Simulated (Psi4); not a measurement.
# CO2 (SMILES O=C=O): BLYP/cc-pVTZ

What is the vertical singlet–triplet gap of CO2 at BLYP/cc-pVTZ? 

Program for the calculation: Psi4 1.11.

1 further run of the same task is left out (set aside as unsound or not needed).

## 1. Starting point

CO2 has 3 atoms, charge 0, and is taken as a singlet. As SMILES, `O=C=O`. The coordinates come from a PBE0-D4/def2-TZVP relaxation.

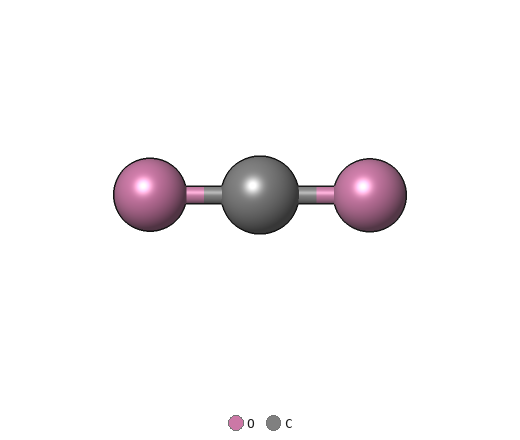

Viewed from a chosen angle; oxygen pink, carbon grey.

## 2. Energy and forces at BLYP/cc-pVTZ

job.dat reads:

```
memory 1.6 GB

molecule mol {
  0 1
  O      0.371620    -1.091900     0.088230
  C      0.000120     0.000050     0.000070
  O     -0.371750     1.091850    -0.088290
  symmetry c1
}

set globals {
  basis cc-pVTZ
  reference rks
  puream true
  e_convergence 1e-09
  d_convergence 1e-08
  scf_type pk
  dft_radial_points 99
  dft_spherical_points 590
}

E, wfn = gradient('blyp', return_wfn=True)
oeprop(wfn, 'MULLIKEN_CHARGES', 'QUADRUPOLE', 'MAYER_INDICES')
```

On the command line:

```
$ psi4 job.dat job.out -n 1
```

job.out:

```text
[...]
  Running in c1 symmetry.
[...]
  Nuclear repulsion =   58.554711849314685
[...]
  Multiplicity = 1
[...]
  Nalpha       = 11
  Nbeta        = 11
[...]
    Number of basis functions: 90
[...]
   @RKS iter   1:  -188.45843181980831   -1.47311e-01   8.49310e-03 ADIIS/DIIS
[...]
   @RKS iter   9:  -188.64404281401352   -2.36867e-10   3.13070e-09 DIIS
[...]
    Orbital Energies [Eh]
    ---------------------
    Doubly Occupied:
       1A    -18.851974     2A    -18.851931     3A    -10.083761
       4A     -1.063835     5A     -1.028206     6A     -0.495955
       7A     -0.460957     8A     -0.460957     9A     -0.458162
      10A     -0.324949    11A     -0.324949
[...]
  @RKS Final Energy:  -188.64404281401352
   => Energetics <=
    Nuclear Repulsion Energy =             58.5547118493146854
    One-Electron Energy =                -373.3664625517146192
    Two-Electron Energy =                 148.7245472225314700
    DFT Exchange-Correlation Energy =     -22.5568393341450566
    Empirical Dispersion Energy =           0.0000000000000000
    VV10 Nonlocal Energy =                  0.0000000000000000
    Total Energy =                       -188.6440428140135168
[...]
  -Total Gradient:
     Atom            X                  Y                   Z
    ------   -----------------  -----------------  -----------------
       1       -0.011204016604     0.032950687648    -0.000000000000
       2        0.000040097672     0.000028641982    -0.000000000000
       3        0.011163935039    -0.032979324139     0.000000000000
[...]
 Multipole Moments:
 ------------------------------------------------------------------------------------
     Multipole            Electronic (a.u.)      Nuclear  (a.u.)        Total (a.u.)
 ------------------------------------------------------------------------------------
 L = 1.  Multiply by 2.5417464519 to convert [e a0] to [Debye]
 Dipole X            :          0.0001842           -0.0000006            0.0001837
 Dipole Y            :          0.0000788           -0.0000002            0.0000786
 Dipole Z            :         -0.0000000           -0.0000000           -0.0000000
 Magnitude           :                                                    0.0001998
 L = 2.  Multiply by 1.3450342976 to convert [e a0^2] to [Debye ang]
 Quadrupole XX       :        -19.1757637            7.8920049          -11.2837587
 Quadrupole XY       :         24.2249477          -23.2618525            0.9630952
[...]
  Mulliken Charges: (a.u.)
   Center  Symbol    Alpha    Beta     Spin     Total
       1     O     4.07941  4.07941  0.00000 -0.15883
       2     C     2.84118  2.84118  0.00000  0.31764
       3     O     4.07941  4.07941  0.00000 -0.15882
   Total alpha = 11.00000, Total beta = 11.00000, Total charge = -0.00000
  Mayer Bond Indices:
[...]
```

It took 22 s on 1 thread of AMD EPYC, shared host; peak memory 0.73 GiB.

## 3. The triplet: the energy at UBLYP/cc-pVTZ

job.dat reads:

```
memory 1600 mb

molecule {
  0 3
  O      0.371620    -1.091900     0.088230
  C      0.000120     0.000050     0.000070
  O     -0.371750     1.091850    -0.088290
  symmetry c1
}

set basis cc-pVTZ
set reference uks
set puream true
set e_convergence 1e-09
set d_convergence 1e-08
set scf_type pk
set dft_radial_points 99
set dft_spherical_points 590
set maxiter 100

result = energy('blyp')
```

On the command line:

```
$ psi4 -i job.dat -o job.out -n 1
```

job.out:

```text
[...]
  Running in c1 symmetry.
[...]
  Nuclear repulsion =   58.554711849314685
[...]
  Multiplicity = 3
[...]
  Nalpha       = 12
  Nbeta        = 10
[...]
    Number of basis functions: 90
[...]
   @UKS iter   1:  -188.22359386211903    8.75272e-02   6.62902e-03 ADIIS/DIIS
[...]
   @UKS iter  12:  -188.35116059485898   -3.58114e-12   5.29866e-09 DIIS
[...]
   @S^2 Observed:                2.003293665E+00
[...]
    Orbital Energies [Eh]
    ---------------------
    Alpha Occupied:
       1A    -18.881320     2A    -18.881280     3A    -10.009998
       4A     -1.082345     5A     -1.050505     6A     -0.516155
       7A     -0.495626     8A     -0.477411     9A     -0.465584
      10A     -0.383666    11A     -0.347282    12A     -0.032575
    Alpha Virtual:
      13A      0.001613    14A      0.006233    15A      0.195579
      16A      0.225670    17A      0.237500    18A      0.300076
      19A      0.471080    20A      0.481131    21A      0.492599
      22A      0.503956    23A      0.551490    24A      0.554391
      25A      0.678463    26A      0.695573    27A      0.881950
[...]
  @UKS Final Energy:  -188.35116059485898
   => Energetics <=
    Nuclear Repulsion Energy =             58.5547118493146854
    One-Electron Energy =                -373.0038545769625102
    Two-Electron Energy =                 148.6903115578638221
    DFT Exchange-Correlation Energy =     -22.5923294250749898
    Empirical Dispersion Energy =           0.0000000000000000
    VV10 Nonlocal Energy =                  0.0000000000000000
    Total Energy =                       -188.3511605948589818
[...]
 Multipole Moments:
 ------------------------------------------------------------------------------------
     Multipole            Electronic (a.u.)      Nuclear  (a.u.)        Total (a.u.)
 ------------------------------------------------------------------------------------
 L = 1.  Multiply by 2.5417464519 to convert [e a0] to [Debye]
 Dipole X            :         -0.0015560           -0.0000006           -0.0015565
 Dipole Y            :         -0.0005330           -0.0000002           -0.0005332
 Dipole Z            :         -0.0000000           -0.0000000           -0.0000000
 Magnitude           :                                                    0.0016453
[...]
```

Wall time 25 s (1 thread of AMD EPYC, shared host); peak memory 0.74 GiB.

## 4. Outcome

At BLYP/cc-pVTZ:

```
                                        quantity          value
                           singlet: total energy  -188.64404 Eh
                          singlet: dipole moment         0.00 D
                            singlet: HOMO energy       -8.84 eV
                            singlet: LUMO energy        0.01 eV
                          singlet: HOMO–LUMO gap        8.85 eV
               singlet: largest force on an atom     1.790 eV/Å
                           triplet: total energy  -188.35116 Eh
                          triplet: dipole moment         0.00 D
     triplet: HOMO energy (highest over α and β)       -0.89 eV
                                   triplet: ⟨S²⟩          2.003
vertical energy of the triplet above the singlet       7.970 eV
```

What this shows: At this shape the triplet lies 7.97 eV (769 kJ/mol) above the singlet. The largest force (singlet) is 1.79 eV/Å: the shape isn't a stationary point for this species at this level. Mulliken charges (singlet) run from -0.16 on O1 to +0.32 on C2; they depend strongly on the basis.
